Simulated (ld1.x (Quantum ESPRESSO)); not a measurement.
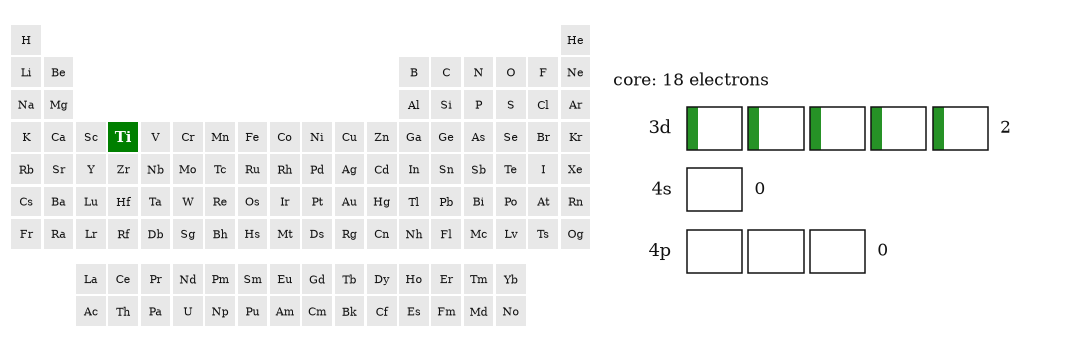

*Left, the place of titanium in the periodic table; right, the valence shells of the reference configuration: a box for each of the 2l + 1 orbitals, shaded by the share of the shell that is filled, with the electron count at the right.*

# Pseudopotential generation: Ti (part 1 of 2)

Titanium (Ti, Z = 22), core [Ar], reference valence 3d2 4s0 4p0 (an ion of charge +2), valence charge 4. Computed at this level: PAW potential, PBE, scalar-relativistic, made with ld1.x (Quantum ESPRESSO) 7.5.

## Input
```
 &input
   title='Ti', zed=22., rel=1, dft='PBE', iswitch=3,
   config='[Ar] 3d2 4s0 4p0',
   nld=3, rlderiv=2.60, eminld=-3.0, emaxld=5.0, deld=0.02
 /
 &inputp
   pseudotype=3, lpaw=.true., tm=.true., lloc=-2, rcloc=2.25,
   nlcc=.true., new_core_ps=.true.,
   which_augfun='PSQ', rmatch_augfun_nc=.true.,
   file_pseudopw='Ti.UPF', file_wfcaegen='ae.wfc', file_wfcncgen='nc.wfc', file_beta='beta', file_chi='chi', file_wfcusgen='us.wfc'
 /
6
4S  1  0   0.00   0.00  1.80  1.90  0.0
4S  1  0   0.00   3.90  1.80  1.90  0.0
4P  2  1   0.00   0.00  2.05  2.40  0.0
4P  2  1   0.00   1.45  2.05  2.40  0.0
3D  3  2   2.00   0.00  1.45  2.00  0.0
3D  3  2   0.00  -1.10  1.45  2.00  0.0
 &test
   configts(1)='3d2 4s0 4p0'
 /
```

## Input of the test run
```
 &input
   title='Ti', zed=22., rel=1, dft='PBE', iswitch=2,
   config='[Ar] 3d2 4s0 4p0'
 /
 &test
   file_pseudo='Ti.UPF', nconf=8,
   configts(1)='3d2 4s0 4p0',
   configts(2)='3d2 4s2 4p0',
   configts(3)='3d2 4s1 4p0',
   configts(4)='3d1 4s0 4p0',
   configts(5)='3d2.5 4s1.5 4p0',
   configts(6)='3d2 4s1.5 4p0',
   configts(7)='3d2 4s0 4p1',
   configts(8)='3d2 4s0 4p2'
 /
```

Hardware: 1 CPU thread, shared host.

Command:
```bash
ld1.x < Ti.in > Ti.out
```

## Log
```
     Program LD1 v.7.5
     --------------------------- All-electron run ----------------------------

     Ti
     scalar relativistic calculation

     atomic number is 22.00
     dft =PBE   lsd =0 sic =0 latt =0  beta=0.20 tr2=1.0E-14
     Exchange-correlation= PBE
                           (   1   4   3   4   0   0   0)
     mesh =1177 r(mesh) = 100.37945 a.u. xmin = -7.00 dx = 0.01250
     1 Ry =  13.60569312 eV, c = 137.03599908

     n l     nl                  e(Ry)          e(Ha)          e(eV)
     1 0     1S 1( 2.00)      -359.0503      -179.5252     -4885.1288
     2 0     2S 1( 2.00)       -40.6324       -20.3162      -552.8322
     2 1     2P 1( 6.00)       -33.8230       -16.9115      -460.1847
     3 0     3S 1( 2.00)        -5.7733        -2.8866       -78.5497
     3 1     3P 1( 6.00)        -4.0252        -2.0126       -54.7650
     3 2     3D 1( 2.00)        -1.4465        -0.7232       -19.6804
     4 0     4S 1( 0.00)        -1.2419        -0.6209       -16.8964
     4 1     4P 1( 0.00)        -0.9122        -0.4561       -12.4116

     final scf error:  1.2E-15 reached in  22 iterations

     Etot =   -1705.593615 Ry,    -852.796807 Ha,  -23205.783316 eV

     Ekin =    1720.006996 Ry,     860.003498 Ha,   23401.887362 eV
     Encl =   -4031.668502 Ry,   -2015.834251 Ha,  -54853.644408 eV
     Eh   =     689.254434 Ry,     344.627217 Ha,    9377.784313 eV
     Exc  =     -83.186543 Ry,     -41.593272 Ha,   -1131.810582 eV

     normalization and overlap integrals

     s(1S/1S) =  1.000000  <r> =   0.0696  <r2> =    0.0065  r(max) =   0.0455
     s(2S/2S) =  1.000000  <r> =   0.3249  <r2> =    0.1248  r(max) =   0.2682
     s(2P/2P) =  1.000000  <r> =   0.2899  <r2> =    0.1037  r(max) =   0.2196
     s(3S/3S) =  1.000000  <r> =   1.0067  <r2> =    1.1685  r(max) =   0.8685
     s(3P/3P) =  1.000000  <r> =   1.0832  <r2> =    1.3802  r(max) =   0.9016
     s(3D/3D) =  1.000000  <r> =   1.4337  <r2> =    2.6256  r(max) =   0.9719
     s(4S/4S) =  1.000000  <r> =   2.9291  <r2> =    9.6862  r(max) =   2.6090
     s(4P/4P) =  1.000000  <r> =   3.4444  <r2> =   13.4349  r(max) =   3.0312

     ------------------------ End of All-electron run ------------------------

     --------------------- Generating PAW atomic setup --------------------

      Generating local potential from pseudized AE potential:
      Matching radius rcloc =   2.2500
      Enforcing V''(0)=0 (lloc=-2)

      Local pseudo, rcloc= 2.246 Estimated cut-off energy=     6.11 Ry

      Computing core charge for nlcc:

       r > 1.84 : true rho core
      Core charge pseudized with two Bessel functions
      Integrated core pseudo-charge :   6.77
      Wfc-us  4S rcutus= 1.885  Estimated cut-off energy=    32.65 Ry
      Wfc-us  4S rcutus= 1.885  Estimated cut-off energy=    17.20 Ry
      Wfc-us  4P rcutus= 2.420  Estimated cut-off energy=    11.98 Ry
      Wfc-us  4P rcutus= 2.420  Estimated cut-off energy=    15.92 Ry
      Wfc-us  3D rcutus= 1.982  Estimated cut-off energy=    29.58 Ry
      Wfc-us  3D rcutus= 1.982  Estimated cut-off energy=    32.71 Ry

     Required augmentation: PSQ   radius:    2.400000

     Q pseudized with Bessel functions
     Expected ecutrho=     187.8261 due to l1=  2   l2=  2

     Estimated PAW energy =  -85.566575 Ryd

     The PAW screened D coefficients
    -0.93082    -0.73624     0.00000     0.00000     0.00000     0.00000
    -0.73624     0.21980     0.00000     0.00000     0.00000     0.00000
     0.00000     0.00000     0.12361     0.26133     0.00000     0.00000
     0.00000     0.00000     0.26133     0.46766     0.00000     0.00000
     0.00000     0.00000     0.00000     0.00000    -1.91856    -1.08930
     0.00000     0.00000     0.00000     0.00000    -1.08930    -0.61652

     The PAW descreened D coefficients (US)
    -2.40129    -0.72400     0.00000     0.00000     0.00000     0.00000
    -0.72400     0.42228     0.00000     0.00000     0.00000     0.00000
     0.00000     0.00000     0.29504     0.39454     0.00000     0.00000
     0.00000     0.00000     0.39454     0.50399     0.00000     0.00000
     0.00000     0.00000     0.00000     0.00000    -0.24693    -0.06378
     0.00000     0.00000     0.00000     0.00000    -0.06378     0.01245

     ------------------- End of pseudopotential generation -------------------

     --------------------------- All-electron run ----------------------------

     Ti
     scalar relativistic calculation

     atomic number is 22.00
     dft = SLA  PW   PBX  PBC   lsd =0 sic =0 latt =0  beta=0.20 tr2=1.0E-14
     Exchange-correlation=  SLA  PW   PBX  PBC
                           (   1   4   3   4   0   0   0)
     mesh =1177 r(mesh) = 100.37945 a.u. xmin = -7.00 dx = 0.01250
     1 Ry =  13.60569312 eV, c = 137.03599908

     n l     nl                  e(Ry)          e(Ha)          e(eV)
     1 0     1S 1( 2.00)      -359.0503      -179.5252     -4885.1288
     2 0     2S 1( 2.00)       -40.6324       -20.3162      -552.8322
     2 1     2P 1( 6.00)       -33.8230       -16.9115      -460.1847
     3 0     3S 1( 2.00)        -5.7733        -2.8866       -78.5497
     3 1     3P 1( 6.00)        -4.0252        -2.0126       -54.7650
     3 2     3D 1( 2.00)        -1.4465        -0.7232       -19.6804
     4 0     4S 1( 0.00)        -1.2419        -0.6209       -16.8964
     4 1     4P 1( 0.00)        -0.9122        -0.4561       -12.4116

     final scf error:  1.2E-15 reached in  22 iterations

     Etot =   -1705.593615 Ry,    -852.796807 Ha,  -23205.783316 eV

     Ekin =    1720.006996 Ry,     860.003498 Ha,   23401.887362 eV
     Encl =   -4031.668502 Ry,   -2015.834251 Ha,  -54853.644408 eV
     Eh   =     689.254434 Ry,     344.627217 Ha,    9377.784313 eV
     Exc  =     -83.186543 Ry,     -41.593272 Ha,   -1131.810582 eV

     normalization and overlap integrals

     s(1S/1S) =  1.000000  <r> =   0.0696  <r2> =    0.0065  r(max) =   0.0455
     s(2S/2S) =  1.000000  <r> =   0.3249  <r2> =    0.1248  r(max) =   0.2682
     s(2P/2P) =  1.000000  <r> =   0.2899  <r2> =    0.1037  r(max) =   0.2196
     s(3S/3S) =  1.000000  <r> =   1.0067  <r2> =    1.1685  r(max) =   0.8685
     s(3P/3P) =  1.000000  <r> =   1.0832  <r2> =    1.3802  r(max) =   0.9016
     s(3D/3D) =  1.000000  <r> =   1.4337  <r2> =    2.6256  r(max) =   0.9719
     s(4S/4S) =  1.000000  <r> =   2.9291  <r2> =    9.6862  r(max) =   2.6090
     s(4P/4P) =  1.000000  <r> =   3.4444  <r2> =   13.4349  r(max) =   3.0312

     ------------------------ End of All-electron run ------------------------

     Computing logarithmic derivative in   2.59277

       Warning: n=1, l=0 expected 0 nodes, found 1
       Setting wfc to zero for this iteration
       (This warning will only be printed once per wavefunction)

       Zero norm: self consistency problem; state:  2 (l=  0, j=0.0)
     Computing logarithmic derivative in   2.59277
     Computing the partial wave expansion
     R is outside the sphere for l=    0 j= 0.00
     R is outside the sphere for l=    0 j= 0.00
     R is outside the sphere for l=    1 j= 0.00
     R is outside the sphere for l=    1 j= 0.00
     R is outside the sphere for l=    2 j= 0.00
     R is outside the sphere for l=    2 j= 0.00

     ---------------------- Testing the pseudopotential ----------------------

     Ti
     scalar relativistic calculation

     atomic number is 22.00   valence charge is  4.00
     dft = SLA  PW   PBX  PBC   lsd =0 sic =0 latt =0  beta=0.20 tr2=1.0E-14
     mesh =1177 r(mesh) = 100.37945 xmin = -7.00 dx = 0.01250

     n l     nl             e AE (Ry)        e PS (Ry)    De AE-PS (Ry)
     3 2     3D   1( 2.00)       -1.44648       -1.44648        0.00000
     1 0     4S   1( 0.00)       -1.24186       -1.24186        0.00000
     2 1     4P   1( 0.00)       -0.91224       -0.91224        0.00000

     eps = 3.1E-16  iter =  3

     Etot =   -1705.593615 Ry,    -852.796807 Ha,  -23205.783316 eV
     Etotps =   -85.566577 Ry,     -42.783288 Ha,   -1164.192583 eV

     Ekin =      16.314494 Ry,       8.157247 Ha,     221.969992 eV
     Encl =     -21.277447 Ry,     -10.638724 Ha,    -289.494420 eV
     Ehrt =       2.582918 Ry,       1.291459 Ha,      35.142390 eV
     Ecxc =     -83.186541 Ry,     -41.593270 Ha,   -1131.810546 eV
     (Ecc =      -8.315471 Ry,      -4.157735 Ha,    -113.137744 eV)

     ---------------------- End of pseudopotential test ----------------------
```

## Output of the test run (extracts)
```
     ---------------------- Testing the pseudopotential ----------------------

     Ti
     scalar relativistic calculation

     atomic number is 22.00   valence charge is  4.00
     dft =SLA  PW   PBX  PBC   lsd =0 sic =0 latt =0  beta=0.20 tr2=1.0E-14
     mesh =1177 r(mesh) = 100.37945 xmin = -7.00 dx = 0.01250

     n l     nl             e AE (Ry)        e PS (Ry)    De AE-PS (Ry)
     3 2     3D   1( 2.00)       -1.44648       -1.44648        0.00000
     1 0     4S   1( 0.00)       -1.24186       -1.24186        0.00000
     2 1     4P   1( 0.00)       -0.91224       -0.91224        0.00000

     eps = 3.1E-16  iter =  3

     Etot =   -1705.593615 Ry,    -852.796807 Ha,  -23205.783316 eV
     Etotps =   -85.566577 Ry,     -42.783288 Ha,   -1164.192583 eV

     Ekin =      16.314494 Ry,       8.157247 Ha,     221.969992 eV
     Encl =     -21.277447 Ry,     -10.638724 Ha,    -289.494420 eV
     Ehrt =       2.582918 Ry,       1.291459 Ha,      35.142390 eV
     Ecxc =     -83.186541 Ry,     -41.593270 Ha,   -1131.810546 eV
     (Ecc =      -8.315471 Ry,      -4.157735 Ha,    -113.137744 eV)

     ---------------------- End of pseudopotential test ----------------------

     ---------------------- Testing the pseudopotential ----------------------

     Ti
     scalar relativistic calculation

     atomic number is 22.00   valence charge is  4.00
     dft =SLA  PW   PBX  PBC   lsd =0 sic =0 latt =0  beta=0.20 tr2=1.0E-14
     mesh =1177 r(mesh) = 100.37945 xmin = -7.00 dx = 0.01250

     n l     nl             e AE (Ry)        e PS (Ry)    De AE-PS (Ry)
     3 2     3D   1( 2.00)       -0.31302       -0.01096       -0.30206  !
     1 0     4S   1( 2.00)       -0.32830       -0.32830        0.00000
     2 1     4P   1( 0.00)       -0.10777       -0.10777        0.00000

     eps = 1.4E-16  iter = 15

     Etot =   -1707.131133 Ry,    -853.565567 Ha,  -23226.702321 eV
     Etotps =   -80.853244 Ry,     -40.426622 Ha,   -1100.064426 eV
     dEtot_ae =      -1.537519 Ry
     dEtot_ps =       4.713333 Ry,   Delta E=      -6.250851 Ry

     Ekin =      -0.678509 Ry,      -0.339254 Ha,      -9.231583 eV
     Encl =       0.000000 Ry,       0.000000 Ha,       0.000000 eV
     Ehrt =       0.000000 Ry,       0.000000 Ha,       0.000000 eV
     Ecxc =     -80.174735 Ry,     -40.087368 Ha,   -1090.832842 eV
     (Ecc =      -8.315471 Ry,      -4.157735 Ha,    -113.137744 eV)

     ---------------------- End of pseudopotential test ----------------------

     ---------------------- Testing the pseudopotential ----------------------

     Ti
     scalar relativistic calculation

     atomic number is 22.00   valence charge is  4.00
     dft =SLA  PW   PBX  PBC   lsd =0 sic =0 latt =0  beta=0.20 tr2=1.0E-14
     mesh =1177 r(mesh) = 100.37945 xmin = -7.00 dx = 0.01250

     n l     nl             e AE (Ry)        e PS (Ry)    De AE-PS (Ry)
     3 2     3D   1( 2.00)       -0.83550       -1.44648        0.61098  !
     1 0     4S   1( 1.00)       -0.76075       -0.76075        0.00000
     2 1     4P   1( 0.00)       -0.48549       -0.63113        0.14565  !

     eps = 5.2E-15  iter = 32

     Etot =   -1706.591160 Ry,    -853.295580 Ha,  -23219.355615 eV
     Etotps =   -86.327329 Ry,     -43.163665 Ha,   -1174.543150 eV
     dEtot_ae =      -0.997546 Ry
     dEtot_ps =      -0.760753 Ry,   Delta E=      -0.236793 Ry

     Ekin =      15.553742 Ry,       7.776871 Ha,     211.619436 eV
     Encl =     -21.277448 Ry,     -10.638724 Ha,    -289.494430 eV
     Ehrt =       2.582918 Ry,       1.291459 Ha,      35.142392 eV
     Ecxc =     -83.186541 Ry,     -41.593270 Ha,   -1131.810547 eV
     (Ecc =      -8.315471 Ry,      -4.157735 Ha,    -113.137744 eV)

     ---------------------- End of pseudopotential test ----------------------

     ---------------------- Testing the pseudopotential ----------------------

     Ti
     scalar relativistic calculation

     atomic number is 22.00   valence charge is  4.00
     dft =SLA  PW   PBX  PBC   lsd =0 sic =0 latt =0  beta=0.20 tr2=1.0E-14
     mesh =1177 r(mesh) = 100.37945 xmin = -7.00 dx = 0.01250

     n l     nl             e AE (Ry)        e PS (Ry)    De AE-PS (Ry)
     3 2     3D   1( 1.00)       -2.54976       -2.65113        0.10136  !
     1 0     4S   1( 0.00)       -1.94362       -1.94362        0.00000
     2 1     4P   1( 0.00)       -1.53584       -1.53584        0.00000

     eps = 7.4E-15  iter =  6

     Etot =   -1703.612957 Ry,    -851.806479 Ha,  -23178.835094 eV
     Etotps =   -83.542910 Ry,     -41.771455 Ha,   -1136.659200 eV
     dEtot_ae =       1.980658 Ry
     dEtot_ps =       2.023666 Ry,   Delta E=      -0.043008 Ry

     Ekin =       9.867394 Ry,       4.933697 Ha,     134.252728 eV
     Encl =     -12.285096 Ry,      -6.142548 Ha,    -167.147242 eV
     Ehrt =       0.741175 Ry,       0.370587 Ha,      10.084195 eV
     Ecxc =     -81.866383 Ry,     -40.933191 Ha,   -1113.848881 eV
     (Ecc =      -8.315471 Ry,      -4.157735 Ha,    -113.137744 eV)

     ---------------------- End of pseudopotential test ----------------------

     ---------------------- Testing the pseudopotential ----------------------

     Ti
     scalar relativistic calculation

     atomic number is 22.00   valence charge is  4.00
     dft =SLA  PW   PBX  PBC   lsd =0 sic =0 latt =0  beta=0.20 tr2=1.0E-14
     mesh =1177 r(mesh) = 100.37945 xmin = -7.00 dx = 0.01250

     n l     nl             e AE (Ry)        e PS (Ry)    De AE-PS (Ry)
     3 2     3D   1( 2.50)       -0.21215       -0.96521        0.75307  !
     1 0     4S   1( 1.50)       -0.29708       -0.29708        0.00000
     2 1     4P   1( 0.00)       -0.09238       -0.08145       -0.01093  !

     eps = 1.2E-15  iter = 32

     Etot =   -1707.105206 Ry,    -853.552603 Ha,  -23226.349556 eV
     Etotps =   -86.611500 Ry,     -43.305750 Ha,   -1178.409495 eV
     dEtot_ae =      -1.511591 Ry
     dEtot_ps =      -1.044924 Ry,   Delta E=      -0.466667 Ry

     Ekin =      17.770669 Ry,       8.885335 Ha,     241.782271 eV
     Encl =     -24.416735 Ry,     -12.208368 Ha,    -332.206608 eV
     Ehrt =       3.700349 Ry,       1.850174 Ha,      50.345809 eV
     Ecxc =     -83.665783 Ry,     -41.832891 Ha,   -1138.330967 eV
     (Ecc =      -8.315471 Ry,      -4.157735 Ha,    -113.137744 eV)

     ---------------------- End of pseudopotential test ----------------------

     ---------------------- Testing the pseudopotential ----------------------

     Ti
     scalar relativistic calculation

     atomic number is 22.00   valence charge is  4.00
     dft =SLA  PW   PBX  PBC   lsd =0 sic =0 latt =0  beta=0.20 tr2=1.0E-14
     mesh =1177 r(mesh) = 100.37945 xmin = -7.00 dx = 0.01250

     n l     nl             e AE (Ry)        e PS (Ry)    De AE-PS (Ry)
     3 2     3D   1( 2.00)       -0.56216       -1.44648        0.88432  !
     1 0     4S   1( 1.50)       -0.53778       -0.53778        0.00000
     2 1     4P   1( 0.00)       -0.28871       -0.28871        0.00000

     eps = 7.0E-15  iter = 32

     Etot =   -1706.915276 Ry,    -853.457638 Ha,  -23223.765429 eV
     Etotps =   -86.373241 Ry,     -43.186620 Ha,   -1175.167806 eV
     dEtot_ae =      -1.321661 Ry
     dEtot_ps =      -0.806664 Ry,   Delta E=      -0.514997 Ry

     Ekin =      15.507830 Ry,       7.753915 Ha,     210.994772 eV
     Encl =     -21.277448 Ry,     -10.638724 Ha,    -289.494423 eV
     Ehrt =       2.582918 Ry,       1.291459 Ha,      35.142390 eV
     Ecxc =     -83.186541 Ry,     -41.593270 Ha,   -1131.810546 eV
     (Ecc =      -8.315471 Ry,      -4.157735 Ha,    -113.137744 eV)

     ---------------------- End of pseudopotential test ----------------------

     ---------------------- Testing the pseudopotential ----------------------

     Ti
     scalar relativistic calculation

     atomic number is 22.00   valence charge is  4.00
     dft =SLA  PW   PBX  PBC   lsd =0 sic =0 latt =0  beta=0.20 tr2=1.0E-14
     mesh =1177 r(mesh) = 100.37945 xmin = -7.00 dx = 0.01250

     n l     nl             e AE (Ry)        e PS (Ry)    De AE-PS (Ry)
     3 2     3D   1( 2.00)       -0.91683       -0.91531       -0.00152
     1 0     4S   1( 0.00)       -0.81019       -0.81019        0.00000
     2 1     4P   1( 1.00)       -0.53050       -0.53061        0.00011

     eps = 6.5E-15  iter = 14

     Etot =   -1706.313609 Ry,    -853.156804 Ha,  -23215.579331 eV
     Etotps =   -86.286583 Ry,     -43.143292 Ha,   -1173.988772 eV
     dEtot_ae =      -0.719994 Ry
     dEtot_ps =      -0.720007 Ry,   Delta E=       0.000013 Ry

     Ekin =      17.161922 Ry,       8.580961 Ha,     233.499837 eV
     Encl =     -23.885620 Ry,     -11.942810 Ha,    -324.980416 eV
     Ehrt =       3.897289 Ry,       1.948645 Ha,      53.025322 eV
     Ecxc =     -83.460174 Ry,     -41.730087 Ha,   -1135.533516 eV
     (Ecc =      -8.315471 Ry,      -4.157735 Ha,    -113.137744 eV)

     ---------------------- End of pseudopotential test ----------------------

     ---------------------- Testing the pseudopotential ----------------------

     Ti
     scalar relativistic calculation

     atomic number is 22.00   valence charge is  4.00
     dft =SLA  PW   PBX  PBC   lsd =0 sic =0 latt =0  beta=0.20 tr2=1.0E-14
     mesh =1177 r(mesh) = 100.37945 xmin = -7.00 dx = 0.01250

     n l     nl             e AE (Ry)        e PS (Ry)    De AE-PS (Ry)
     3 2     3D   1( 2.00)       -0.48476       -0.48439       -0.00036
     1 0     4S   1( 0.00)       -0.43039       -0.43039        0.00000
     2 1     4P   1( 2.00)       -0.18992       -0.19016        0.00024

     eps = 1.6E-15  iter = 13

     Etot =   -1706.669001 Ry,    -853.334501 Ha,  -23220.414691 eV
     Etotps =   -86.642216 Ry,     -43.321108 Ha,   -1178.827407 eV
     dEtot_ae =      -1.075386 Ry
     dEtot_ps =      -1.075640 Ry,   Delta E=       0.000253 Ry

     Ekin =      17.454383 Ry,       8.727192 Ha,     237.478984 eV
     Encl =     -25.729897 Ry,     -12.864949 Ha,    -350.073086 eV
     Ehrt =       5.343934 Ry,       2.671967 Ha,      72.707921 eV
     Ecxc =     -83.710636 Ry,     -41.855318 Ha,   -1138.941225 eV
     (Ecc =      -8.315471 Ry,      -4.157735 Ha,    -113.137744 eV)

     ---------------------- End of pseudopotential test ----------------------
```

(Continued in part 2.) Outcome of the run: generated, with a ghost state; ld1.x warns of wrong node counts.

The run behind this took 3.8 s on one thread (processor not recorded).
